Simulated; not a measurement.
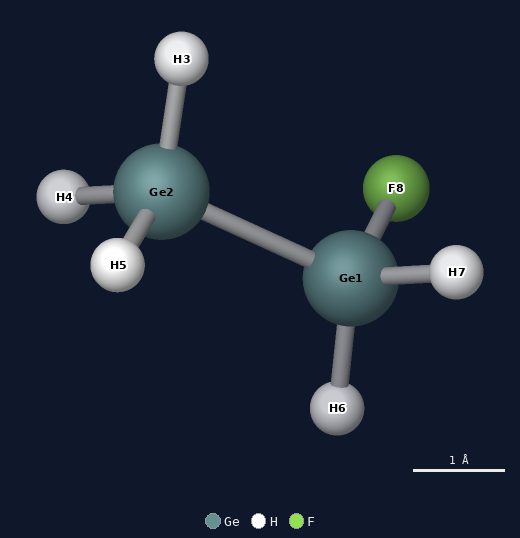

*The starting structure (ball-and-stick view, seen at a tilt; atoms are numbered from 1 in the order of the input). Sticks mark near contacts.*

Bond lengths as drawn: F–Ge 1.76 Å, Ge–Ge 2.44 Å and Ge–H 1.54 to 1.55 Å.

**Run report: Ge2H5F, nudged elastic band**

- system: Ge2H5F
- method: RKS B3LYP/def2-SVP

One setting was made poor on purpose. It belongs to a series of runs on one base structure; here: band between the two ends. Figures and captions count atoms from 1; the log counts them from 0 in places.

### Input file
```yaml
crystal:
  periodic: [false, false, false]
  atoms:
    - { symbol: Ge, position_ang: [0.42348, 0.089544, 0.002839] }
    - { symbol: Ge, position_ang: [1.111075, -0.021208, 2.344439] }
    - { symbol: H, position_ang: [-0.115159, -0.268211, 3.243897] }
    - { symbol: H, position_ang: [2.127681, -1.162162, 2.540885] }
    - { symbol: H, position_ang: [1.770867, 1.314699, 2.748571] }
    - { symbol: H, position_ang: [1.604706, 0.220461, -0.984274] }
    - { symbol: H, position_ang: [-0.643076, 1.170286, -0.282891] }
    - { symbol: F, position_ang: [-0.343374, -1.449507, -0.370965] }
basis:
  gaussian: { orbitals: def2-SVP }
hamiltonian:
  xc: b3lyp
neb:
  order_check: false
  images: 9
  f_tol: 0.03
  max_iterations: 60
  initial_path: linear
  final_atoms:
    - { symbol: Ge, position_ang: [-0.40262719, 0.24608108, -0.71257509] }
    - { symbol: Ge, position_ang: [1.1924874, 0.17195666, 2.2492003] }
    - { symbol: H, position_ang: [0.0453343, -0.36121292, 3.11646451] }
    - { symbol: H, position_ang: [2.06389831, -0.94810272, 1.67583896] }
    - { symbol: H, position_ang: [2.03497075, 1.21648155, 3.00523196] }
    - { symbol: H, position_ang: [0.51248844, 0.95397083, 1.05960532] }
    - { symbol: H, position_ang: [1.101935, -0.0434581, -1.22933723] }
    - { symbol: F, position_ang: [-0.61228703, -1.34181438, 0.07807228] }
```

Run on 2 threads of Arm Neoverse V2, 24 GiB of memory available, shared host.

Launched with:
```bash
dft run input.yaml --threads 2 --pin off --max-ram 3072MiB --backend cpu --events-out ev --progress --plain --runs-dir out
```

### The program's output
```
Engine: dft, aarch64-unknown-linux-gnu
Functional definition: B3LYP
  parameter a0 = 0.2
  parameter ax = 0.72
  parameter ac = 0.81
  exchange = (1 - a0 - ax)*slater_x + ax*b88_x + a0*exact_x
  correlation = (1 - ac)*vwn_rpa_c + ac*lyp_c
1093 factors; integrals over basis functions are off by at most 3.6e-4 eV
mean field evaluation 1: about -115819.6572 eV, gradient 3.9e1 eV
mean field evaluation 2: about -115814.6014 eV, gradient 7.0e1 eV
mean field evaluation 4: about -115821.7908 eV, gradient 2.1e0 eV
mean field evaluation 8: about -115821.7996 eV, gradient 4.9e-2 eV
mean field -115821.79962569 eV, -4256.3726294086 hartree, gradient 3.2e-5 eV, S^2 0.000000; 0 other end points of the search recorded, 0 dependent functions left out
the calculation of the forces begins
reference -115821.79988849 eV, -4256.3726390662 hartree; 39, 39 occupied and 64, 64 virtual orbitals, 1093 factors
1093 factors; integrals over basis functions are off by at most 7.9e-4 eV
mean field evaluation 16: about -115818.2943 eV, gradient 4.0e1 eV
mean field -115820.74172946 eV, -4256.3337524394 hartree, gradient 2.2e-5 eV, S^2 0.000000; 0 other end points of the search recorded, 0 dependent functions left out
[... from here on the field's lines of each further geometry are left out, up to the last ...]
NEB iter   1: max|band force component| = 2.694e0 eV/Å  barrier→ = 2.8396 eV  barrier← = 1.7817 eV  Δτ_max = 0.2000 Å  (287 SCF iters)
NEB iter   2: max|band force component| = 2.160e0 eV/Å  barrier→ = 2.3521 eV  barrier← = 1.2942 eV  Δτ_max = 0.2000 Å  (258 SCF iters)
NEB iter   3: max|band force component| = 2.728e0 eV/Å  barrier→ = 2.1818 eV  barrier← = 1.1240 eV  Δτ_max = 0.1014 Å  (243 SCF iters)
NEB iter   4: max|band force component| = 7.026e-1 eV/Å  barrier→ = 2.0906 eV  barrier← = 1.0327 eV  Δτ_max = 0.2000 Å  (236 SCF iters)
NEB iter   5: max|band force component| = 9.586e-1 eV/Å  barrier→ = 1.9945 eV  barrier← = 0.9366 eV  Δτ_max = 0.1012 Å  (239 SCF iters)
NEB iter   6: max|band force component| = 5.519e-1 eV/Å  barrier→ = 1.8581 eV  barrier← = 0.8003 eV  Δτ_max = 0.2000 Å  (239 SCF iters)
NEB iter   7: max|band force component| = 1.294e0 eV/Å  barrier→ = 1.9611 eV  barrier← = 0.9032 eV  Δτ_max = 0.0994 Å  (247 SCF iters)
NEB iter   8: max|band force component| = 4.445e-1 eV/Å  barrier→ = 1.9426 eV  barrier← = 0.8847 eV  CI = image 4  Δτ_max = 0.1791 Å  (226 SCF iters)
NEB iter   9: max|band force component| = 2.085e-1 eV/Å  barrier→ = 1.9385 eV  barrier← = 0.8806 eV  CI = image 4  Δτ_max = 0.1047 Å  (229 SCF iters)
NEB iter  10: max|band force component| = 8.130e-2 eV/Å  barrier→ = 1.9376 eV  barrier← = 0.8797 eV  CI = image 4  Δτ_max = 0.1051 Å  (227 SCF iters)
NEB iter  11: max|band force component| = 1.701e-1 eV/Å  barrier→ = 1.9369 eV  barrier← = 0.8790 eV  CI = image 4  Δτ_max = 0.0521 Å  (228 SCF iters)
NEB iter  12: max|band force component| = 1.320e-1 eV/Å  barrier→ = 1.9359 eV  barrier← = 0.8780 eV  CI = image 4  Δτ_max = 0.0522 Å  (224 SCF iters)
NEB iter  13: max|band force component| = 4.750e-2 eV/Å  barrier→ = 1.9357 eV  barrier← = 0.8778 eV  CI = image 4  Δτ_max = 0.0508 Å  (227 SCF iters)
NEB iter  14: max|band force component| = 4.402e-2 eV/Å  barrier→ = 1.9357 eV  barrier← = 0.8778 eV  CI = image 4  Δτ_max = 0.0295 Å  (212 SCF iters)
NEB iter  15: max|band force component| = 4.848e-2 eV/Å  barrier→ = 1.9357 eV  barrier← = 0.8778 eV  CI = image 4  Δτ_max = 0.0147 Å  (201 SCF iters)
NEB iter  16: max|band force component| = 4.224e-2 eV/Å  barrier→ = 1.9357 eV  barrier← = 0.8778 eV  CI = image 4  Δτ_max = 0.0147 Å  (189 SCF iters)
the calculation of the forces begins
reference -115820.72754595 eV, -4256.3332312048 hartree; 39, 39 occupied and 64, 64 virtual orbitals, 1093 factors
1093 factors; integrals over basis functions are off by at most 6.8e-4 eV
mean field evaluation 1088: about -115811.0464 eV, gradient 7.6e1 eV
mean field -115819.86393840 eV, -4256.3014942129 hartree, gradient 1.1e-5 eV, S^2 0.000000; 1 other end points of the search recorded, 0 dependent functions left out
the calculation of the forces begins
reference -115819.86418757 eV, -4256.3015033697 hartree; 39, 39 occupied and 64, 64 virtual orbitals, 1093 factors
NEB iter  17: max|band force component| = 2.241e-2 eV/Å  barrier→ = 1.9357 eV  barrier← = 0.8778 eV  CI = image 4  Δτ_max = 0.0000 Å  (427 SCF iters)
```

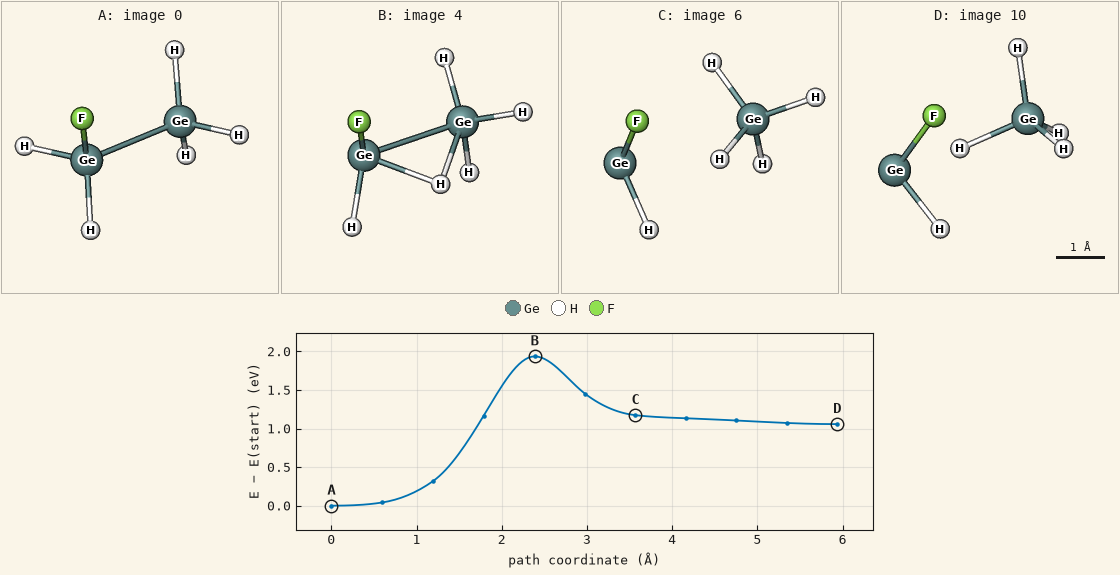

*Images of the last band (counted from 0; ball-and-stick, seen at a tilt) above the energy along the path; the line is a cubic interpolation that uses the forces.*

The highest image is number 4, 1.936 eV above the start and 0.878 eV above the end (the climbing image); the end lies 1.058 eV above the start. The path is 5.93 Å long. The band converged in 17 iterations.

```
Total energy: -115819.86418757 eV, -4256.3015033697 hartree
Atom 0 at    -0.473936     0.212361     0.426425 Å, force     0.000283     0.000293    -0.000360 eV/Å
Atom 1 at     1.350535    -0.049997     2.139011 Å, force     0.000155     0.000121    -0.001477 eV/Å
Atom 2 at     0.586406    -0.458961     3.424121 Å, force     0.000025    -0.000042     0.000597 eV/Å
Atom 3 at     2.448594    -1.102584     1.893974 Å, force    -0.000040     0.000059     0.000625 eV/Å
Atom 4 at     1.899773     1.380610     2.263434 Å, force    -0.000340    -0.000704    -0.000186 eV/Å
Atom 5 at     1.254662     0.076323     0.191407 Å, force     0.000029     0.000472     0.000261 eV/Å
Atom 6 at    -0.235246     1.174070    -0.779107 Å, force    -0.000137    -0.000240     0.000378 eV/Å
Atom 7 at    -0.894588    -1.337920    -0.316763 Å, force     0.000025     0.000039     0.000163 eV/Å
Dipole moment:     0.271867     0.327057     0.361050 e Å
this run last wrote the band of iteration 17 to [file]
```

### The last band as extended XYZ (Å, eV, eV/Å)
```
8
Properties=species:S:1:pos:R:3:forces:R:3 image=0 energy=-115821.79963
Ge    0.4235    0.0895    0.0028   -0.0009   0.0026  -0.0041
Ge    1.1111   -0.0212    2.3444    0.0005  -0.0010   0.0023
H    -0.1152   -0.2682    3.2439    0.0006   0.0009  -0.0012
H     2.1277   -1.1622    2.5409   -0.0010  -0.0004   0.0009
H     1.7709    1.3147    2.7486    0.0000   0.0003  -0.0002
H     1.6047    0.2205   -0.9843   -0.0009   0.0000  -0.0001
H    -0.6431    1.1703   -0.2829    0.0012  -0.0028   0.0024
F    -0.3434   -1.4495   -0.3710    0.0006   0.0004   0.0001
8
Properties=species:S:1:pos:R:3:forces:R:3 image=1 energy=-115821.75821
Ge    0.3298    0.0771    0.0372    0.0474  -0.0023  -0.0236
Ge    1.1164   -0.0240    2.3462    0.0155   0.0055  -0.0068
H     0.0946   -0.4690    3.4069   -0.0531   0.0193  -0.0543
H     2.3046   -1.0067    2.3326    0.0081  -0.0095   0.0688
H     1.6457    1.3841    2.6948    0.0085  -0.0016   0.0449
H     1.6014    0.0280   -0.8364   -0.0130  -0.0058  -0.1440
H    -0.5594    1.2680   -0.3798   -0.0278  -0.0025   0.0772
F    -0.5970   -1.3637   -0.3590    0.0144  -0.0031   0.0378
8
Properties=species:S:1:pos:R:3:forces:R:3 image=2 energy=-115821.48166
Ge    0.1566    0.0794    0.1253    0.3385  -0.0362  -0.1612
Ge    1.1215   -0.0345    2.3499   -0.0705   0.0189   0.0614
H     0.3383   -0.5057    3.5800   -0.1004   0.0574   0.0729
H     2.3161   -0.9803    2.0839   -0.0751   0.0080   0.1124
H     1.6842    1.3942    2.5238   -0.0019  -0.0124   0.1387
H     1.5723    0.0307   -0.4687    0.1719  -0.1060  -0.5900
H    -0.5462    1.2691   -0.5529   -0.2630   0.0374   0.2778
F    -0.7067   -1.3589   -0.3988    0.0005   0.0330   0.0880
8
Properties=species:S:1:pos:R:3:forces:R:3 image=3 energy=-115820.63059
Ge   -0.1104    0.1142    0.2693    1.0993  -0.1925  -0.3498
Ge    1.2169   -0.0438    2.2893   -0.2955  -0.0003   0.4045
H     0.4935   -0.5039    3.5493   -0.0458   0.0308   0.4642
H     2.3758   -1.0180    1.9523   -0.2798   0.0760   0.0134
H     1.7754    1.3936    2.3672   -0.0348  -0.0425   0.0866
H     1.4050    0.0679   -0.0934    0.3672  -0.1661  -1.0060
H    -0.4105    1.2473   -0.7141   -0.6739   0.2493   0.2703
F    -0.8095   -1.3634   -0.3773   -0.1366   0.0454   0.1168
8
Properties=species:S:1:pos:R:3:forces:R:3 image=4 energy=-115819.86394
Ge   -0.4739    0.2124    0.4264    0.0003   0.0003  -0.0004
Ge    1.3505   -0.0500    2.1390    0.0002   0.0001  -0.0015
H     0.5864   -0.4590    3.4241    0.0000   0.0000   0.0006
H     2.4486   -1.1026    1.8940    0.0000   0.0001   0.0006
H     1.8998    1.3806    2.2634   -0.0003  -0.0007  -0.0002
H     1.2547    0.0763    0.1914    0.0000   0.0005   0.0003
H    -0.2352    1.1741   -0.7791   -0.0001  -0.0002   0.0004
F    -0.8946   -1.3379   -0.3168    0.0000   0.0000   0.0002
8
Properties=species:S:1:pos:R:3:forces:R:3 image=5 energy=-115820.34773
Ge   -0.8276    0.3516    0.4453   -0.5310   0.1490  -0.0527
Ge    1.5433   -0.0612    2.0402    0.2440  -0.0062  -0.1135
H     0.6257   -0.4116    3.2316   -0.0714  -0.0197  -0.3284
H     2.5874   -1.1737    1.8966    0.2517  -0.0089   0.0845
H     2.1026    1.3549    2.2288    0.1399   0.0081   0.0840
H     1.1240    0.0175    0.4703   -0.1426  -0.0192   0.4799
H    -0.2002    1.0961   -0.8322    0.1047  -0.1271  -0.1099
F    -1.0190   -1.2797   -0.2380    0.0046   0.0240  -0.0438
8
Properties=species:S:1:pos:R:3:forces:R:3 image=6 energy=-115820.62629
Ge   -1.0917    0.4725    0.3248   -0.0664   0.0160  -0.0465
Ge    1.7260   -0.0697    2.0549    0.0387  -0.0005   0.0132
H     0.7238   -0.3843    3.1732    0.0050  -0.0126  -0.0194
H     2.7511   -1.2020    1.8980    0.0480   0.0076   0.0112
H     2.3860    1.2995    2.2776    0.0459  -0.0070   0.0410
H     1.0029    0.0385    0.6746   -0.0240   0.0159   0.0566
H    -0.2979    0.9633   -0.9960   -0.0147  -0.0277  -0.0436
F    -1.2640   -1.2240   -0.1647   -0.0324   0.0083  -0.0123
8
Properties=species:S:1:pos:R:3:forces:R:3 image=7 energy=-115820.66639
Ge   -1.2036    0.5396    0.2040   -0.0124  -0.0074  -0.0137
Ge    1.7953   -0.0476    2.0612   -0.0027   0.0043  -0.0022
H     0.8692   -0.3673    3.2428    0.0036  -0.0068  -0.0004
H     2.6661   -1.2565    1.6893   -0.0041   0.0000  -0.0128
H     2.6495    1.1979    2.3489    0.0125  -0.0045   0.0161
H     0.9170    0.2992    0.8199    0.0020   0.0204   0.0179
H    -0.3814    0.7481   -1.1744   -0.0002  -0.0143  -0.0157
F    -1.3759   -1.2195    0.0507    0.0013   0.0084   0.0109
8
Properties=species:S:1:pos:R:3:forces:R:3 image=8 energy=-115820.69505
Ge   -1.2316    0.5483    0.1463   -0.0037  -0.0235  -0.0083
Ge    1.7852   -0.0201    2.0238   -0.0052   0.0059   0.0026
H     0.9614   -0.3452    3.2775   -0.0015  -0.0084  -0.0037
H     2.4362   -1.2774    1.4327   -0.0179   0.0014  -0.0222
H     2.8282    1.0726    2.3145    0.0103  -0.0086   0.0097
H     0.8124    0.5781    0.9592   -0.0046   0.0289   0.0116
H    -0.3813    0.5583   -1.2307    0.0072  -0.0151  -0.0077
F    -1.2744   -1.2207    0.3191    0.0154   0.0194   0.0181
8
Properties=species:S:1:pos:R:3:forces:R:3 image=9 energy=-115820.72728
Ge   -1.1967    0.5301    0.1107    0.0110  -0.0168   0.0016
Ge    1.7327    0.0067    1.9695   -0.0011   0.0040  -0.0058
H     0.9879   -0.3719    3.2563   -0.0036  -0.0072   0.0012
H     2.1933   -1.2282    1.1871   -0.0186   0.0079  -0.0181
H     2.9052    0.9601    2.2651   -0.0019  -0.0104   0.0015
H     0.7254    0.8184    1.0843   -0.0062   0.0239   0.0096
H    -0.2825    0.3664   -1.2139    0.0108  -0.0120  -0.0031
F    -1.1292   -1.1876    0.5833    0.0096   0.0106   0.0131
8
Properties=species:S:1:pos:R:3:forces:R:3 image=10 energy=-115820.74173
Ge   -0.4867   -0.2193   -0.6652   -0.0085   0.0052  -0.0221
Ge    1.2133    0.4195    2.1674    0.0011  -0.0009   0.0057
H     0.1487   -0.0197    3.1803    0.0037   0.0050   0.0017
H     2.1580   -0.7200    1.7780   -0.0001  -0.0026   0.0027
H     1.9880    1.6558    2.6612   -0.0005  -0.0015   0.0000
H     0.4258    0.8949    0.8856    0.0010   0.0010   0.0038
H     1.0180   -0.4865   -1.1935    0.0059   0.0076  -0.0066
F    -0.5289   -1.6308    0.4287   -0.0027  -0.0138   0.0147
```

### Key numbers

| quantity | value |
| --- | --- |
| outcome | converged |
| highest image above the start | 1.936 eV |
| highest image above the end | 0.878 eV |
| wall time | 5.8 min (CPU time 11 min) |
| peak memory | 0.24 GiB |

A deliberately poor setting: straight start. Whether the highest image is a saddle point, and of what order, was not checked.
